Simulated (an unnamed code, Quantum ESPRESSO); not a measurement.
# Charging Ag(111), 4 layers, one monolayer of Li on fcc sites, part 3 of 7

How does the Fermi level of Ag(111), 4 layers, one monolayer of Li on fcc sites move as charge is added against a counter-electrode?

Quantum ESPRESSO 7.5; plane-wave DFT, PBE, GBRV ultrasoft pseudopotentials; geometry by the unnamed code with PAW datasets.

So far. Step 2 (Relaxation with the unnamed code): The relaxation lowers the energy by 2 meV an atom. Held were the atoms numbered 1 and 2; the forces quoted are those on the free ones. Step 3 (Self-consistent run, with startingpot = atomic): The message is a late symptom: the SCF loop had diverged, with an estimated accuracy of 3.17e+04 Ry in its last cycle.

### Step 5. Self-consistent run: charge -0.0217 e

The run with open boundaries is repeated, now from the density of the periodic run.

ESM with bc3 puts vacuum below and a metal electrode at the cell's upper end, z = c/2, which holds the counter charge and sets the zero of potential. tot_charge counts missing electrons, so a negative value adds electrons. The energies and forces that the log prints for charged cells are not used here.

q0.in

```
&control
  prefix = 'q0'
  outdir = './out'
  pseudo_dir = './pseudo'
  calculation = 'scf'
  tprnfor = .true.
/
&system
  ibrav = 0
  nat = 5
  ntyp = 2
  ecutwfc = 40
  ecutrho = 200
  occupations = 'smearing'
  smearing = 'mv'
  degauss = 0.02
  assume_isolated = 'esm'
  esm_bc = 'bc3'
  tot_charge = -0.0217
/
&electrons
  conv_thr = 1e-08
  mixing_beta = 0.4
  electron_maxstep = 120
  mixing_mode = 'local-TF'
  startingpot = 'file'
/
ATOMIC_SPECIES
  Ag  107.8682  ag_pbe_v1.4.uspp.F.UPF
  Li  6.9400  li_pbe_v1.4.uspp.F.UPF
CELL_PARAMETERS angstrom
  2.89206673507891 0.00000000002887 0.00000000000000
  1.44603336751446 2.50460326203269 0.00000000000000
  0.00000000000000 0.00000000000000 25.08408780300000
ATOMIC_POSITIONS crystal
  Ag  -0.000000000000 -0.000000000000 -0.069349329599
  Ag  0.333333333333 0.333333333333 0.024788540601
  Ag  0.666666666667 0.666666666667 0.120429363298
  Ag  -0.000000000000 -0.000000000000 0.217588327960
  Li  0.333333333333 0.333333333333 0.302174220258
K_POINTS automatic
  12 12 1 0 0 0
```

The run is started by

```
cp -r out/q0.pre.save out/q0.save
OMP_NUM_THREADS=1 mpirun -n 4 pw.x -nk 4 -in q0.in > q0.out
```

The program printed:

```text
[banner, memory and clock lines left out]
Program PWSCF v.7.5 starts
[citation notice left out]

[...]
Message from routine setup:
[...]
bravais-lattice index     =            0
     lattice parameter (alat)  =       5.4652  a.u.
     unit-cell volume          =    1226.1459 (a.u.)^3
     number of atoms/cell      =            5
     number of atomic types    =            2
     number of electrons       =        79.02
     number of Kohn-Sham states=           47
     kinetic-energy cutoff     =      40.0000  Ry
     charge density cutoff     =     200.0000  Ry
     scf convergence threshold =      1.0E-08
     mixing beta               =       0.4000
     number of iterations used =            8  local-TF  mixing
     Exchange-correlation=  SLA  PW   PBX  PBC
                           (   1   4   3   4   0   0   0)

     Effective Screening Medium Method
     Boundary Conditions: Vacuum-Slab-Metal
     total charge in unit cell        =  -0.0217
     grid points for fit at edges     =        4

[...]
PseudoPot. # 1 for Ag read from file:
     ./pseudo/ag_pbe_v1.4.uspp.F.UPF
     Pseudo is Ultrasoft + core correction, Zval = 19.0
     Generated by new atomic code, or converted to UPF format
     Using radial grid of  887 points,  6 beta functions with:
                l(1) =   0
                l(2) =   0
                l(3) =   1
                l(4) =   1
                l(5) =   2
                l(6) =   2
     Q(r) pseudized with  6 coefficients,  rinner =    1.300   1.300   1.300
                                                       1.300   1.300

     PseudoPot. # 2 for Li read from file:
     ./pseudo/li_pbe_v1.4.uspp.F.UPF
     Pseudo is Ultrasoft, Zval =  3.0
     Generated by new atomic code, or converted to UPF format
     Using radial grid of  751 points,  5 beta functions with:
                l(1) =   0
                l(2) =   0
                l(3) =   0
                l(4) =   1
                l(5) =   1
     Q(r) pseudized with 10 coefficients,  rinner =    1.150   1.150   1.150

     atomic species   valence    mass     pseudopotential
     Ag               19.00   107.86820     Ag( 1.00)
     Li                3.00     6.94000     Li( 1.00)

      6 Sym. Ops. (no inversion) found

[...]
number of k points=    19  Marzari-Vanderbilt smearing, width (Ry)=  0.0200
[...]
Dense  grid:    58797 G-vectors     FFT dimensions: (  25,  25, 216)

     Smooth grid:    41495 G-vectors     FFT dimensions: (  24,  24, 192)

     The initial density is read from file :
     ./out/q0.save/charge-density

     starting charge      79.0000, renormalised to      79.0217

     negative rho (up, down):  1.728E-03 0.000E+00
     Starting wfcs are   57 randomized atomic wfcs

     Self-consistent Calculation

     iteration #  1     ecut=    40.00 Ry     beta= 0.40
     Davidson diagonalization with overlap
     c_bands:  3 eigenvalues not converged
     c_bands:  2 eigenvalues not converged
     c_bands:  3 eigenvalues not converged
     c_bands:  3 eigenvalues not converged
     c_bands:  4 eigenvalues not converged
     ethr =  1.00E-05,  avg # of iterations = 45.3

     negative rho (up, down):  1.073E-02 0.000E+00

     total energy              =   -1196.83956095 Ry
     estimated scf accuracy    <       4.74176442 Ry

     iteration #  2     ecut=    40.00 Ry     beta= 0.40
[...]
negative rho (up, down):  1.163E-02 0.000E+00

[...]
total energy              =   -1196.94157185 Ry
     estimated scf accuracy    <       0.19335241 Ry

     iteration #  3     ecut=    40.00 Ry     beta= 0.40
[...]
negative rho (up, down):  1.063E-02 0.000E+00

[...]
total energy              =   -1196.95250081 Ry
     estimated scf accuracy    <       0.01242351 Ry

     iteration #  4     ecut=    40.00 Ry     beta= 0.40
[...]
c_bands:  4 eigenvalues not converged
[...]
negative rho (up, down):  9.434E-03 0.000E+00

[...]
total energy              =   -1196.96413640 Ry
     estimated scf accuracy    <       0.00466984 Ry

     iteration #  5     ecut=    40.00 Ry     beta= 0.40
[...]
c_bands:  1 eigenvalues not converged
     c_bands:  3 eigenvalues not converged
[...]
negative rho (up, down):  8.860E-03 0.000E+00

[...]
total energy              =   -1196.96033889 Ry
     estimated scf accuracy    <       0.00711579 Ry

     iteration #  6     ecut=    40.00 Ry     beta= 0.40
[...]
negative rho (up, down):  7.861E-03 0.000E+00

[...]
total energy              =   -1196.95323611 Ry
     estimated scf accuracy    <       0.00130321 Ry

[...]
iteration # 19     ecut=    40.00 Ry     beta= 0.40
[...]
negative rho (up, down):  1.645E-03 0.000E+00

[...]
total energy              =   -1196.94709748 Ry
     estimated scf accuracy    <       0.00000020 Ry

     iteration # 20     ecut=    40.00 Ry     beta= 0.40
[...]
negative rho (up, down):  1.647E-03 0.000E+00

[...]
total energy              =   -1196.94708988 Ry
     estimated scf accuracy    <       0.00000002 Ry

     iteration # 21     ecut=    40.00 Ry     beta= 0.40
[...]
negative rho (up, down):  1.647E-03 0.000E+00

[...]
total energy              =   -1196.94710576 Ry
     estimated scf accuracy    <       0.00000001 Ry

     iteration # 22     ecut=    40.00 Ry     beta= 0.40
[...]
negative rho (up, down):  1.643E-03 0.000E+00

[...]
End of self-consistent calculation

          k = 0.0000 0.0000 0.0000 (  5351 PWs)   bands (ev):

   -94.2015 -94.1394 -93.9967 -93.9237 -57.7106 -57.6238 -57.5869 -57.5869
   -57.5553 -57.5553 -57.4732 -57.3980 -57.3980 -57.3769 -57.3439 -57.3439
   -48.7229  -9.4693  -8.7324  -8.3658  -8.2489  -7.0574  -6.8897  -6.8593
    -6.8593  -6.7565  -6.7565  -6.7024  -6.7024  -6.5654  -6.5654  -6.0057
    -5.8698  -5.8698  -5.8241  -5.8241  -5.4869  -5.4869  -5.1931  -5.1931
    -4.3773  -2.8591  -2.0989   0.4457   1.6343   2.1694   3.4506

          k =-0.0000 0.0962 0.0000 (  5321 PWs)   bands (ev):

   -94.2008 -94.1386 -93.9960 -93.9230 -57.7094 -57.6222 -57.5950 -57.5889
   -57.5638 -57.5573 -57.4725 -57.4059 -57.3999 -57.3762 -57.3518 -57.3459
   -48.7214  -9.2804  -8.5509  -8.2393  -8.1027  -7.0885  -6.9459  -6.8920
    -6.7982  -6.7674  -6.7244  -6.6613  -6.6271  -6.6057  -6.4737  -6.3199
    -5.9438  -5.9382  -5.8071  -5.7478  -5.6084  -5.4851  -5.2184  -5.1873
    -4.0033  -2.6512  -1.7329   0.6045   1.7974   2.2973   3.5875

[...]
the Fermi energy is    -2.1505 ev

!    total energy              =   -1196.94710393 Ry
     estimated scf accuracy    <          9.5E-09 Ry
     smearing contrib. (-TS)   =       0.00011247 Ry
     internal energy E=F+TS    =   -1196.94721640 Ry

     The total energy is F=E-TS. E is the sum of the following terms:
     one-electron contribution = -101704.16174053 Ry
     hartree contribution      =   50835.25593819 Ry
     xc contribution           =    -119.29007339 Ry
     ewald contribution        =   49791.24865932 Ry

     convergence has been achieved in  22 iterations

     negative rho (up, down):  1.643E-03 0.000E+00

     Forces acting on atoms (cartesian axes, Ry/au):

     atom    1 type  1   force =     0.00000000    0.00000000   -0.00709513
     atom    2 type  1   force =     0.00000000    0.00000000    0.00549653
     atom    3 type  1   force =     0.00000000    0.00000000   -0.00033581
     atom    4 type  1   force =     0.00000000    0.00000000   -0.00084995
     atom    5 type  2   force =     0.00000000    0.00000000    0.00024307

     Total force =     0.009025     Total SCF correction =     0.001210
     SCF correction compared to forces is large: reduce conv_thr to get better values

[...]
```

Numbers from this step:

| Item | Value |
| --- | --- |
| Fermi energy | -2.151 eV |
| slope of the potential below | -0.006221 eV/Å |
| vacuum line at the lower end of the cell, over the Fermi level | 4.516 eV |
| slope of the potential above | -0.5218 eV/Å |
| vacuum line at the upper end of the cell, over the Fermi level | 2.157 eV |

The potential energy, planar mean oscillates, so the rows of the table below give means over windows of 2.44 Å about each position, cut where the curve ends. Its maxima inside the range that stand out by 2 % of the span (Å: eV): -0.6: 0.726, 1.9: 0.992, 4.2: 1.11, 6.6: 0.623, 10.1: 3.18. Its minima: -1.7: -22.6, 0.6: -22.7, 3.0: -22.6, 5.5: -22.7, 7.7: -3.56.

Electrostatic potential energy of an electron; zero at the Fermi level. The potential energy, planar mean by z; means over each step:

```
 z (Å)  potential energy, planar mean (eV)
-11.32                                4.51
 -8.88                                4.50
 -6.44                                4.48
 -4.00                                3.96
 -1.56                               -8.43
  0.88                               -8.60
  3.32                               -8.40
  5.76                               -8.56
  8.20                              -0.517
 10.64                                2.97
```

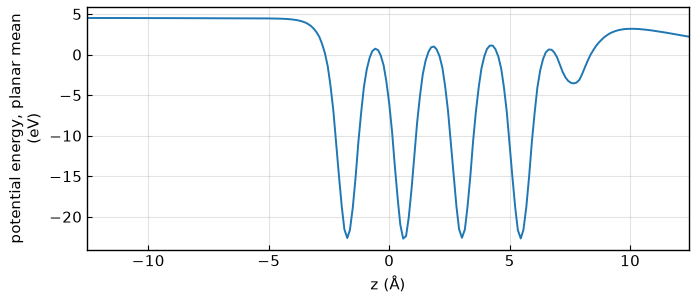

Potential energy, planar mean, plotted against z.

The run needed 22 iterations to bring the estimated error under 1e-08 Ry.

Inside the slab this potential holds the local part of the pseudopotentials, which can be repulsive at the nuclei; only its value in the vacuum has a meaning of its own.

Gauss's law asks for a slope of 180.95 q/A = -0.542 eV/Å in the gap; the run gives -0.522.

### Step 6. SCF with pw.x: charge -0.0109 e

The charge is stepped; where the run before has converged, its density is the start.

q1.in is the input of step 5 with these lines changed:

```diff
@@ -1,3 +1,3 @@
 &control
-  prefix = 'q0'
+  prefix = 'q1'
   outdir = './out'
@@ -18,3 +18,3 @@
   esm_bc = 'bc3'
-  tot_charge = -0.0217
+  tot_charge = -0.0109
 /
```

The run is started by

```
cp -r out/q0.save out/q1.save
OMP_NUM_THREADS=1 mpirun -n 4 pw.x -nk 4 -in q1.in > q1.out
```

The program printed:

```text
[banner, memory and clock lines left out]
Program PWSCF v.7.5 starts
[...]
Message from routine setup:
[...]
number of electrons       =        79.01
     number of Kohn-Sham states=           47
     kinetic-energy cutoff     =      40.0000  Ry
     charge density cutoff     =     200.0000  Ry
[...]
number of k points=    19  Marzari-Vanderbilt smearing, width (Ry)=  0.0200
[...]
Dense  grid:    58797 G-vectors     FFT dimensions: (  25,  25, 216)
[...]
The initial density is read from file :
[...]
negative rho (up, down):  1.643E-03 0.000E+00
     Starting wfcs are   57 randomized atomic wfcs
[...]
negative rho (up, down):  1.919E-03 0.000E+00
[...]
estimated scf accuracy    <       0.85468130 Ry
[...]
negative rho (up, down):  1.919E-03 0.000E+00
[...]
estimated scf accuracy    <       0.24989977 Ry
[...]
negative rho (up, down):  1.390E-03 0.000E+00
[...]
estimated scf accuracy    <       0.08624282 Ry
[...]
negative rho (up, down):  1.020E-03 0.000E+00
[...]
estimated scf accuracy    <       0.00695922 Ry
[...]
negative rho (up, down):  7.624E-04 0.000E+00
[...]
estimated scf accuracy    <       0.01133470 Ry
[...]
negative rho (up, down):  4.860E-04 0.000E+00
[...]
estimated scf accuracy    <       0.00588692 Ry
[...]
negative rho (up, down):  4.717E-04 0.000E+00
[...]
estimated scf accuracy    <       0.00183998 Ry
[...]
negative rho (up, down):  5.533E-04 0.000E+00
[...]
estimated scf accuracy    <       0.00173237 Ry
[...]
negative rho (up, down):  9.642E-04 0.000E+00
[...]
estimated scf accuracy    <       0.00023728 Ry
[...]
negative rho (up, down):  8.673E-04 0.000E+00
[...]
estimated scf accuracy    <       0.00252886 Ry
[...]
negative rho (up, down):  1.414E-03 0.000E+00
[...]
estimated scf accuracy    <       0.00015654 Ry
[...]
negative rho (up, down):  1.652E-03 0.000E+00
[...]
estimated scf accuracy    <       0.00005195 Ry
[...]
negative rho (up, down):  1.657E-03 0.000E+00
[...]
estimated scf accuracy    <       0.00008786 Ry
[...]
negative rho (up, down):  1.557E-03 0.000E+00
[...]
estimated scf accuracy    <       0.00008636 Ry
[...]
negative rho (up, down):  1.487E-03 0.000E+00
[...]
estimated scf accuracy    <       0.00004193 Ry
[...]
negative rho (up, down):  1.589E-03 0.000E+00
[...]
estimated scf accuracy    <       0.00003031 Ry
[...]
negative rho (up, down):  1.670E-03 0.000E+00
[...]
estimated scf accuracy    <       0.00011696 Ry
[...]
negative rho (up, down):  1.656E-03 0.000E+00
[...]
estimated scf accuracy    <       0.00000605 Ry
[...]
negative rho (up, down):  1.697E-03 0.000E+00
[...]
estimated scf accuracy    <       0.00001323 Ry
[...]
negative rho (up, down):  1.692E-03 0.000E+00
[...]
estimated scf accuracy    <       0.00000345 Ry
[...]
negative rho (up, down):  1.692E-03 0.000E+00
[...]
estimated scf accuracy    <       0.00000089 Ry
[...]
negative rho (up, down):  1.687E-03 0.000E+00
[...]
estimated scf accuracy    <       0.00000041 Ry
[...]
negative rho (up, down):  1.686E-03 0.000E+00
[...]
estimated scf accuracy    <       0.00000006 Ry
[...]
negative rho (up, down):  1.690E-03 0.000E+00
[...]
estimated scf accuracy    <       0.00000014 Ry
[...]
negative rho (up, down):  1.690E-03 0.000E+00
[...]
estimated scf accuracy    <       0.00000002 Ry
[...]
negative rho (up, down):  1.692E-03 0.000E+00
[...]
the Fermi energy is    -2.8316 ev
!    total energy              =   -1196.93826575 Ry
     estimated scf accuracy    <          1.4E-09 Ry
     smearing contrib. (-TS)   =       0.00015723 Ry
     internal energy E=F+TS    =   -1196.93842298 Ry
[...]
one-electron contribution = -101700.23977494 Ry
     hartree contribution      =   50831.34028296 Ry
     xc contribution           =    -119.28759032 Ry
     ewald contribution        =   49791.24865932 Ry
     convergence has been achieved in  26 iterations
     negative rho (up, down):  1.692E-03 0.000E+00
[...]
Total force =     0.008882     Total SCF correction =     0.000359
[...]
```

This step gave:

| Quantity | Value |
| --- | --- |
| Fermi energy | -2.832 eV |
| slope of the potential below | -0.004064 eV/Å |
| vacuum line at the lower end of the cell, over the Fermi level | 4.511 eV |
| slope of the potential above | -0.2586 eV/Å |
| vacuum line at the upper end of the cell, over the Fermi level | 2.836 eV |

The electrode's potential over the Fermi level goes from 2.157 to 2.836 eV, the far face's from 4.516 to 4.511 eV.

### Step 7. Self-consistent run

q2.in is the input of step 6 with these lines changed:

```diff
@@ -1,3 +1,3 @@
 &control
-  prefix = 'q1'
+  prefix = 'q2'
   outdir = './out'
@@ -18,3 +18,3 @@
   esm_bc = 'bc3'
-  tot_charge = -0.0109
+  tot_charge = 0.0
 /
```

The run is started by

```
cp -r out/q1.save out/q2.save
OMP_NUM_THREADS=1 mpirun -n 4 pw.x -nk 4 -in q2.in > q2.out
```

The program printed:

```text
[banner, memory and clock lines left out]
Program PWSCF v.7.5 starts
[...]
Message from routine setup:
[...]
number of electrons       =        79.00
     number of Kohn-Sham states=           48
     kinetic-energy cutoff     =      40.0000  Ry
     charge density cutoff     =     200.0000  Ry
[...]
number of k points=    19  Marzari-Vanderbilt smearing, width (Ry)=  0.0200
[...]
Dense  grid:    58797 G-vectors     FFT dimensions: (  25,  25, 216)
[...]
The initial density is read from file :
[...]
negative rho (up, down):  1.692E-03 0.000E+00
     Starting wfcs are   57 randomized atomic wfcs
[...]
negative rho (up, down):  1.938E-03 0.000E+00
[...]
estimated scf accuracy    <       0.83923327 Ry
[...]
negative rho (up, down):  1.985E-03 0.000E+00
[...]
estimated scf accuracy    <       0.25977789 Ry
[...]
negative rho (up, down):  1.444E-03 0.000E+00
[...]
estimated scf accuracy    <       0.09108631 Ry
[...]
negative rho (up, down):  1.066E-03 0.000E+00
[...]
estimated scf accuracy    <       0.00596265 Ry
[...]
negative rho (up, down):  8.048E-04 0.000E+00
[...]
estimated scf accuracy    <       0.01065866 Ry
[...]
negative rho (up, down):  5.344E-04 0.000E+00
[...]
estimated scf accuracy    <       0.00668890 Ry
[...]
negative rho (up, down):  5.039E-04 0.000E+00
[...]
estimated scf accuracy    <       0.00221549 Ry
[...]
negative rho (up, down):  5.664E-04 0.000E+00
[...]
estimated scf accuracy    <       0.00167538 Ry
[...]
negative rho (up, down):  8.740E-04 0.000E+00
[...]
estimated scf accuracy    <       0.00047364 Ry
[...]
negative rho (up, down):  1.008E-03 0.000E+00
[...]
estimated scf accuracy    <       0.00176356 Ry
[...]
negative rho (up, down):  1.617E-03 0.000E+00
[...]
estimated scf accuracy    <       0.00021082 Ry
[...]
negative rho (up, down):  1.690E-03 0.000E+00
[...]
estimated scf accuracy    <       0.00012680 Ry
[...]
negative rho (up, down):  1.734E-03 0.000E+00
[...]
estimated scf accuracy    <       0.00000123 Ry
[...]
negative rho (up, down):  1.719E-03 0.000E+00
[...]
estimated scf accuracy    <       0.00000103 Ry
[...]
negative rho (up, down):  1.719E-03 0.000E+00
[...]
estimated scf accuracy    <       0.00000059 Ry
[...]
negative rho (up, down):  1.739E-03 0.000E+00
[...]
estimated scf accuracy    <       0.00000047 Ry
[...]
negative rho (up, down):  1.742E-03 0.000E+00
[...]
estimated scf accuracy    <       0.00000029 Ry
[...]
negative rho (up, down):  1.747E-03 0.000E+00
[...]
estimated scf accuracy    <       0.00000011 Ry
[...]
negative rho (up, down):  1.749E-03 0.000E+00
[...]
estimated scf accuracy    <       0.00000004 Ry
[...]
negative rho (up, down):  1.750E-03 0.000E+00
[...]
estimated scf accuracy    <       0.00000004 Ry
[...]
negative rho (up, down):  1.742E-03 0.000E+00
[...]
the Fermi energy is    -3.5565 ev
!    total energy              =   -1196.93114706 Ry
     estimated scf accuracy    <          6.2E-09 Ry
     smearing contrib. (-TS)   =       0.00021899 Ry
     internal energy E=F+TS    =   -1196.93136605 Ry
[...]
one-electron contribution = -101696.01543349 Ry
     hartree contribution      =   50827.12023537 Ry
     xc contribution           =    -119.28482724 Ry
     ewald contribution        =   49791.24865932 Ry
     convergence has been achieved in  21 iterations
     negative rho (up, down):  1.742E-03 0.000E+00
[...]
Total force =     0.008877     Total SCF correction =     0.000868
[...]
```

Read from the output:

| Quantity | Value |
| --- | --- |
| Fermi energy | -3.557 eV |
| vacuum line at the lower end of the cell, over the Fermi level | 4.502 eV |
| slope of the potential above | 0.009037 eV/Å |
| vacuum line at the upper end of the cell, over the Fermi level | 3.559 eV |

The run needed 21 iterations to bring the estimated error under 1e-08 Ry.

The electrode's potential over the Fermi level goes from 2.836 to 3.559 eV, the far face's from 4.511 to 4.502 eV.

(Part 3 of 7 ends here.)

[Logs are printed without paths, hosts, clocks, repeated set-up lines and the standing remarks that a program may print on its own settings, such as how far it seeks lower states.]

[Hosts, paths, dates, database ids (printed as entryN), source tags and the programs' standing remarks are cut or masked in the printed files.]

[Maps of the electrostatic potential energy from the unnamed code leave out the sawtooth potential of an applied field or a dipole correction, so their vacuum need not be flat; planar profiles and work functions include it.]
